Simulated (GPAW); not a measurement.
# Charge redistribution in ZnAg

ZnAg in the cubic space group Pm3̄m, with a = 3.189 Å. The map shows the electron density less that of free, spherical, neutral atoms set at the same places, in a plane through a Ag atom and its nearest Zn neighbour. It comes from a density by PBE in GPAW (a 450 eV cutoff and 7 × 7 × 7 k-points). The geometry is the one relaxed with PBE. Red marks more electrons than in the free atoms, blue fewer; grey discs hide the 0.65 Å about each nucleus in or near the plane. Values under −0.07 e/Å³, found near nuclei, share the last colour.

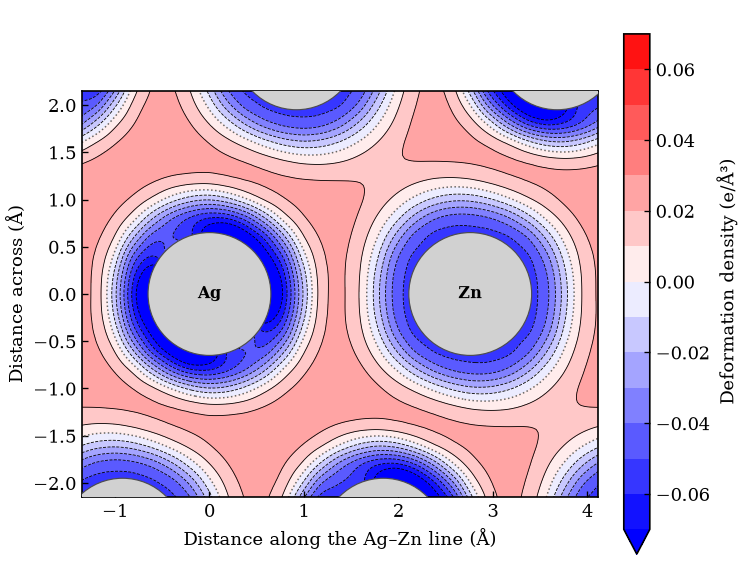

Ag and Zn are 2.76 Å apart, and the deformation density between them is highest about halfway, at 0.024 e/Å³. There is no strong ridge between the nuclei, as is usual for metals, whose bonding electrons are spread over the whole crystal. Whether ZnAg takes this structure at room conditions isn't tested here.

Values given without a source come from calculations.

The run (GPAW, SCF and density, PBE, ZnAg, 2 atoms, k-mesh 7×7×7, cutoff 450 eV) took 8.2 s on 4 MPI ranks of Arm Neoverse N1, shared host.
